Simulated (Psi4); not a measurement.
## Single-point calculation, with input and output: BH2O

System: BH2O, multiplicity 2.
Method: HF/heavy-aug-cc-pVTZ, UHF, dispersion D4 (Psi4 1.11).

The geometry comes from this level: PBE0-D4/def2-TZVP.

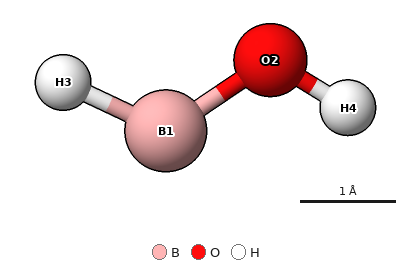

The structure as given in the input (ball-and-stick view, seen on its broad side; atoms are numbered from 1 in the order of the input). Bond lengths as drawn: B–H 1.20 Å, B–O 1.33 Å and H–O 0.96 Å.

**The input (run.py)**
```python
import psi4

psi4.set_memory('1600 MB')
psi4.set_num_threads(1)
psi4.core.set_output_file('bh2o.out', False)

mol = psi4.geometry("""
0 2
B
O 1 1.333089
H 1 1.200741 2 120.96684
H 2 0.961414 1 114.64972 3 -179.98679
units angstrom
symmetry c1
no_reorient
no_com
""")

psi4.set_options({
    'basis': 'heavy-aug-cc-pVTZ',
    'reference': 'uhf',
    'scf_type': 'df',
    'puream': False,
})

result = psi4.energy("hf-d4", molecule=mol)
print(f'hf-d4 energy: {result:.10f} Eh')
```

Run on 1 thread of Intel Xeon @ 2.50GHz (Skylake/Cascade Lake), 64 GiB of memory available, shared host.

Run as:
```bash
python run.py
```

**Log**
```
=> Loading Basis Set <=

    Name: HEAVY-AUG-CC-PVTZ
    Role: ORBITAL
    Keyword: BASIS

   => HF-D4(BJ,EEQ)ATM: Empirical Dispersion <=

        a1 =       0.449592
        a2 =       3.357436
       alp =      16.000000
        s6 =       1.000000
        s8 =       1.616798
        s9 =       1.000000
        ga =       3.000000
        gc =       2.000000
        wf =       6.000000

         ---------------------------------------------------------
                                   SCF
                              UHF Reference
                        1 Threads,   1525 MiB Core
         ---------------------------------------------------------

  ==> Geometry <==

    Molecular point group: c1
    Full point group: C1

    Geometry (in Angstrom), charge = 0, multiplicity = 2:

       Center              X                  Y                   Z               Mass
    ------------   -----------------  -----------------  -----------------  -----------------
         B           -0.000006996555    -0.005410363548    -0.773525632997    11.009305360000
         O           -0.000006996555    -0.005410363548     0.559563367003    15.994914619570
         H           -0.000006996555     1.024183301421    -1.391357191060     1.007825032230
         H            0.000194466101    -0.879215035361     0.960539967725     1.007825032230

  Running in c1 symmetry.

  Rotational constants: A =     11.74720  B =      1.13303  C =      1.03336 [cm^-1]
  Rotational constants: A = 352172.26800  B =  33967.34261  C =  30979.35510 [MHz]
  Nuclear repulsion =   25.941703372669032

  Charge       = 0
  Multiplicity = 2
  Electrons    = 15
  Nalpha       = 8
  Nbeta        = 7

  ==> Algorithm <==

  SCF Algorithm Type is DF.
  DIIS enabled.
  MOM disabled.
  Fractional occupation disabled.
  Guess Type is SAD.
  Energy threshold   = 1.00e-06
  Density threshold  = 1.00e-06
  Integral threshold = 1.00e-12

  ==> Primary Basis <==

  Basis Set: HEAVY-AUG-CC-PVTZ
    Blend: HEAVY-AUG-CC-PVTZ
    Number of shells: 40
    Number of basis functions: 140
    Number of Cartesian functions: 140
    Spherical Harmonics?: false
    Max angular momentum: 3

   => Loading Basis Set <=

    Name: (HEAVY-AUG-CC-PVTZ AUX)
    Role: JKFIT
    Keyword: DF_BASIS_SCF

  ==> Integral Setup <==

  DFHelper Memory: AOs need 0.056 GiB; user supplied 1.118 GiB.
  SCF_SUBTYPE=INCORE selected. In-core MEM_DF algorithm will be used.
  Using in-core AOs.

  ==> MemDFJK: Density-Fitted J/K Matrices <==

    J tasked:                   Yes
    K tasked:                   Yes
    wK tasked:                   No
    Memory [MiB]:              1144
    Algorithm:                 Core
    Schwarz Cutoff:           1E-12
    Mask sparsity (%):       0.0000
    Fitting Condition:        1E-10

   => Auxiliary Basis Set <=

  Basis Set: (HEAVY-AUG-CC-PVTZ AUX)
    Blend: HEAVY-AUG-CC-PVTZ-JKFIT
    Number of shells: 80
    Number of basis functions: 332
    Number of Cartesian functions: 332
    Spherical Harmonics?: false
    Max angular momentum: 4

  Minimum eigenvalue in the overlap matrix is 7.1333570000E-05.
  Reciprocal condition number of the overlap matrix is 5.8123998380E-06.
    Using symmetric orthogonalization.

  ==> Pre-Iterations <==

  SCF Guess: Superposition of Atomic Densities via on-the-fly atomic UHF (no occupation information).

   -------------------------
    Irrep   Nso     Nmo
   -------------------------
     A        140     140
   -------------------------
    Total     140     140
   -------------------------

  ==> Iterations <==

                           Total Energy        Delta E     RMS |[F,P]|

   @DF-UHF iter SAD:   -99.85972623693192   -9.98597e+01   0.00000e+00
   @DF-UHF iter   1:  -100.66436461023206   -8.04638e-01   3.01759e-03 DIIS/ADIIS
   @DF-UHF iter   2:  -100.70970621785065   -4.53416e-02   1.99681e-03 DIIS/ADIIS
   @DF-UHF iter   3:  -100.73493745535616   -2.52312e-02   2.26998e-04 DIIS/ADIIS
   @DF-UHF iter   4:  -100.73596836209715   -1.03091e-03   6.30495e-05 DIIS
   @DF-UHF iter   5:  -100.73609416251792   -1.25800e-04   2.57184e-05 DIIS
   @DF-UHF iter   6:  -100.73612465260322   -3.04901e-05   1.07950e-05 DIIS
   @DF-UHF iter   7:  -100.73613023804864   -5.58545e-06   4.29711e-06 DIIS
   @DF-UHF iter   8:  -100.73613103262521   -7.94577e-07   1.83220e-06 DIIS
   @DF-UHF iter   9:  -100.73613117809967   -1.45474e-07   7.25207e-07 DIIS
  Energy and wave function converged.

  ==> Post-Iterations <==

   @Spin Contamination Metric:   3.772962795E-03
   @S^2 Expected:                7.500000000E-01
   @S^2 Observed:                7.537729628E-01
   @S   Expected:                5.000000000E-01
   @S   Observed:                5.000000000E-01

    Orbital Energies [Eh]
    ---------------------

    Alpha Occupied:

       1A    -20.596802     2A     -7.648308     3A     -1.395955
       4A     -0.789363     5A     -0.642412     6A     -0.585264
       7A     -0.557935     8A     -0.335446

    Alpha Virtual:

       9A      0.035371    10A      0.042285    11A      0.047157
      12A      0.052155    13A      0.112729    14A      0.132267
      15A      0.146312    16A      0.168295    17A      0.180220
      18A      0.180362    19A      0.190639    20A      0.191854
      21A      0.210590    22A      0.244437    23A      0.266296
      24A      0.272318    25A      0.310100    26A      0.313649
      27A      0.374886    28A      0.379526    29A      0.432986
      30A      0.521981    31A      0.566197    32A      0.600204
      33A      0.603914    34A      0.622274    35A      0.644489
      36A      0.656722    37A      0.666485    38A      0.669817
      39A      0.707699    40A      0.725660    41A      0.742561
      42A      0.764371    43A      0.776499    44A      0.780078
      45A      0.812251    46A      0.873358    47A      0.882048
      48A      0.884075    49A      0.907286    50A      0.963845
      51A      1.063505    52A      1.070918    53A      1.151573
      54A      1.218845    55A      1.273732    56A      1.281206
      57A      1.296585    58A      1.445164    59A      1.460532
      60A      1.469132    61A      1.549130    62A      1.600643
      63A      1.724639    64A      1.904038    65A      1.938823
      66A      1.949447    67A      1.984134    68A      1.988803
      69A      2.054373    70A      2.054539    71A      2.132116
      72A      2.143505    73A      2.161126    74A      2.176290
      75A      2.198234    76A      2.216550    77A      2.344710
      78A      2.365162    79A      2.369626    80A      2.377721
      81A      2.419909    82A      2.521399    83A      2.537908
      84A      2.636233    85A      2.685871    86A      2.688277
      87A      2.747722    88A      2.749943    89A      2.789908
      90A      2.988050    91A      3.197063    92A      3.363460
      93A      3.418195    94A      3.474266    95A      3.479889
      96A      3.673955    97A      3.851760    98A      3.961215
      99A      4.039367   100A      4.089981   101A      4.172497
     102A      4.276480   103A      4.400508   104A      4.500767
     105A      4.509638   106A      4.571101   107A      4.666330
     108A      4.679358   109A      4.786877   110A      4.890453
     111A      4.937581   112A      5.065123   113A      5.267570
     114A      5.388920   115A      5.542062   116A      5.573357
     117A      5.660586   118A      5.764634   119A      5.894717
     120A      6.107964   121A      6.506877   122A      6.599477
     123A      6.650016   124A      6.775022   125A      6.843404
     126A      7.111321   127A      7.165364   128A      7.212148
     129A      7.260844   130A      7.430357   131A      7.478348
     132A      7.916662   133A      8.423200   134A      8.765456
     135A     13.717960   136A     14.458078   137A     14.549865
     138A     16.137421   139A     17.777803   140A     21.069146

    Beta Occupied:

       1A    -20.595362     2A     -7.630514     3A     -1.388943
       4A     -0.777867     5A     -0.604085     6A     -0.562340
       7A     -0.547144

    Beta Virtual:

       8A      0.030732     9A      0.044717    10A      0.047036
      11A      0.049599    12A      0.109490    13A      0.133185
      14A      0.134153    15A      0.150948    16A      0.179243
      17A      0.184362    18A      0.184827    19A      0.194277
      20A      0.196418    21A      0.232506    22A      0.248835
      23A      0.268872    24A      0.295949    25A      0.320260
      26A      0.323284    27A      0.380635    28A      0.399166
      29A      0.449237    30A      0.535174    31A      0.593346
      32A      0.608667    33A      0.618377    34A      0.639084
      35A      0.654156    36A      0.670767    37A      0.686980
      38A      0.691229    39A      0.726343    40A      0.729084
      41A      0.755610    42A      0.773993    43A      0.789260
      44A      0.796418    45A      0.823017    46A      0.886125
      47A      0.888207    48A      0.895483    49A      0.915564
      50A      0.971153    51A      1.072503    52A      1.084239
      53A      1.161485    54A      1.224066    55A      1.283904
      56A      1.283989    57A      1.306839    58A      1.457333
      59A      1.468879    60A      1.474561    61A      1.558442
      62A      1.608645    63A      1.730722    64A      1.923919
      65A      1.945360    66A      1.955578    67A      1.998799
      68A      2.008764    69A      2.057420    70A      2.067450
      71A      2.143598    72A      2.168032    73A      2.188028
      74A      2.201623    75A      2.214082    76A      2.230307
      77A      2.354281    78A      2.378125    79A      2.381923
      80A      2.396220    81A      2.441442    82A      2.530497
      83A      2.544170    84A      2.644483    85A      2.692111
      86A      2.695939    87A      2.758853    88A      2.759080
      89A      2.798747    90A      2.998103    91A      3.208412
      92A      3.372440    93A      3.429284    94A      3.479404
      95A      3.490381    96A      3.676333    97A      3.857223
      98A      3.965551    99A      4.046582   100A      4.092788
     101A      4.175736   102A      4.279257   103A      4.407209
     104A      4.503151   105A      4.516016   106A      4.578261
     107A      4.671836   108A      4.686885   109A      4.791939
     110A      4.896648   111A      4.942327   112A      5.066284
     113A      5.277992   114A      5.393403   115A      5.545687
     116A      5.582942   117A      5.659330   118A      5.769546
     119A      5.900009   120A      6.111520   121A      6.511480
     122A      6.601274   123A      6.651488   124A      6.777036
     125A      6.843948   126A      7.112452   127A      7.165630
     128A      7.213407   129A      7.264842   130A      7.431034
     131A      7.483151   132A      7.918780   133A      8.426387
     134A      8.766939   135A     13.717889   136A     14.459786
     137A     14.551251   138A     16.138685   139A     17.778944
     140A     21.077268

    Final Occupation by Irrep:
              A
    DOCC [     7 ]
    SOCC [     1 ]
    NA   [     8 ]
    NB   [     7 ]

  @DF-UHF Final Energy:  -100.73613117809967

   => Energetics <=

    Nuclear Repulsion Energy =             25.9417033726690320
    One-Electron Energy =                -188.6893185741324146
    Two-Electron Energy =                  62.0158160071191205
    Total Energy =                       -100.7361311780996687

  UHF NO Occupations:
  HONO-2 :    6  A 1.9994711
  HONO-1 :    7  A 1.9988536
  HONO-0 :    8  A 1.0000000
  LUNO+0 :    9  A 0.0011464
  LUNO+1 :   10  A 0.0005289
  LUNO+2 :   11  A 0.0001516
  LUNO+3 :   12  A 0.0000536

Computation Completed

Properties will be evaluated at   0.000000,   0.000000,   0.000000 [a0]

Properties computed using the SCF density matrix

 Multipole Moments:

 ------------------------------------------------------------------------------------
     Multipole            Electronic (a.u.)      Nuclear  (a.u.)        Total (a.u.)
 ------------------------------------------------------------------------------------

 L = 1.  Multiply by 2.5417464519 to convert [e a0] to [Debye]
 Dipole X            :         -0.0000686            0.0001824            0.0001138
 Dipole Y            :         -0.5772865            0.1410370           -0.4362495
 Dipole Z            :         -0.0707864            0.3364876            0.2657011
 Magnitude           :                                                    0.5107942

 ------------------------------------------------------------------------------------

	total time  =          3 seconds =       0.05 minutes
```

**Results in brief**

```json
{"quantity": "outcome", "value": "converged"}
{"quantity": "total energy", "value": "−100.736131 hartree"}
{"quantity": "dispersion energy", "value": "−0.004332 hartree"}
{"quantity": "basis functions", "value": "140"}
{"quantity": "⟨S²⟩", "value": "0.754"}
{"quantity": "dipole moment", "value": "1.30 D"}
{"quantity": "wall time", "value": "4.8 s"}
{"quantity": "peak memory", "value": "0.26 GiB"}
```

**Remarks**

Settings chosen away from the usual ones: puream set to false.
